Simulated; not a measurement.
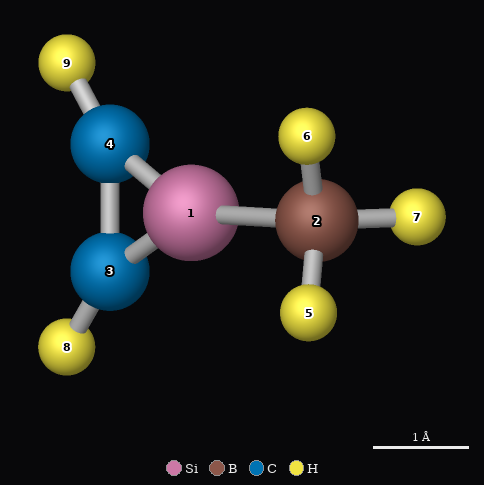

This is the input geometry for a relaxation of C$_{2}$H$_{5}$BSi. A ball-and-stick model, seen from a free direction.



The calculation used RKS PBE-D4/def2-SVP.

Input
```yaml
crystal:
  periodic: [false, false, false]
  atoms:
    - {symbol: Si, position_ang: [0.091075, -0.277261, 0.137311]}
    - {symbol: B, position_ang: [-0.340078, 1.474458, -0.688827]}
    - {symbol: C, position_ang: [0.552429, -1.675380, 0.084365]}
    - {symbol: C, position_ang: [0.150063, -1.211362, 1.275068]}
    - {symbol: H, position_ang: [0.316788, 1.695316, -1.606568]}
    - {symbol: H, position_ang: [-0.220335, 2.344256, 0.053879]}
    - {symbol: H, position_ang: [-1.436260, 1.455707, -1.036005]}
    - {symbol: H, position_ang: [0.941017, -2.579310, -0.363746]}
    - {symbol: H, position_ang: [0.041305, -1.541728, 2.298748]}
basis:
  gaussian: {orbitals: def2-SVP}
hamiltonian: {xc: pbe, dispersion: d4}
relax: {f_tol: 0.03, max_steps: 250}
```

Run as
```bash
dft run in.yaml --threads 2 --pin off --events-out ev --progress --plain --max-ram 4352MiB
```

What does the optimiser find from here?

H7 moves most after the best rigid fit: 0.52 Å. Largest moves by element: H 0.52 Å, Si 0.42 Å, B 0.24 Å, C 0.08 Å. Some distances before and after: Si1–C3 1.473 → 1.815 Å, B2–H7 1.150 → 1.267 Å, B2–H5 1.150 → 1.217 Å, Si1–B2 1.984 → 1.941 Å. Among the angles between lasting bonds that change: Si1–B2–H7 108.6° → 79.6°, H5–B2–H6 108.1° → 122.1°, C3–Si1–C4 54.1° → 44.2°. The energy falls by 449.2 kJ/mol in 12 geometry steps. Largest force component: 27 eV/Å at the start, 0.0076 eV/Å at the end. The run took 31 s on 2 threads of Intel Xeon Platinum 8259CL @ 2.50GHz, on a shared host.

Step by step:

```
step  E − E(0), kJ/mol  largest force component, eV/Å
   0              0.00                        26.6852
   1           -309.56                        12.2761
   2           -423.19                         2.2937
   3           -440.14                         0.8248
   4           -446.15                         0.4648
   5           -446.66                         0.2283
   6           -447.29                         0.1029
   7           -447.83                         0.1999
   8           -448.49                         0.2210
   9           -448.94                         0.0905
  10           -449.10                         0.1001
  11           -449.22                         0.0340
  12           -449.24                         0.0076
```

The structure at the end:

```xyz
9

Si    0.3459    0.0513    0.0949
B    -0.2542    1.6940   -0.7460
C     0.5579   -1.7514    0.1018
C     0.1543   -1.2769    1.3172
H     0.2635    1.8588   -1.8355
H    -0.3658    2.5991    0.0606
H    -1.3100    0.9983   -0.8251
H     0.7835   -2.7513   -0.3056
H    -0.0792   -1.7371    2.2920
```

After the run, drawn alike:

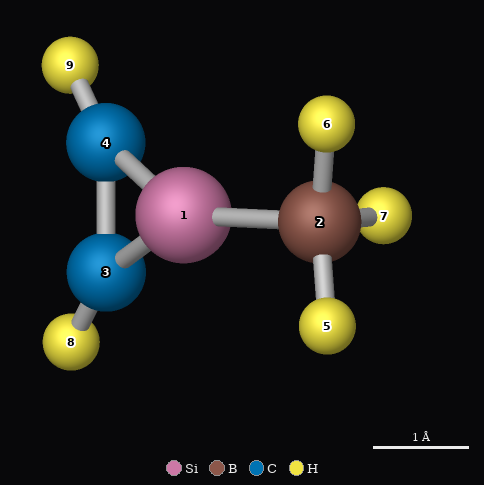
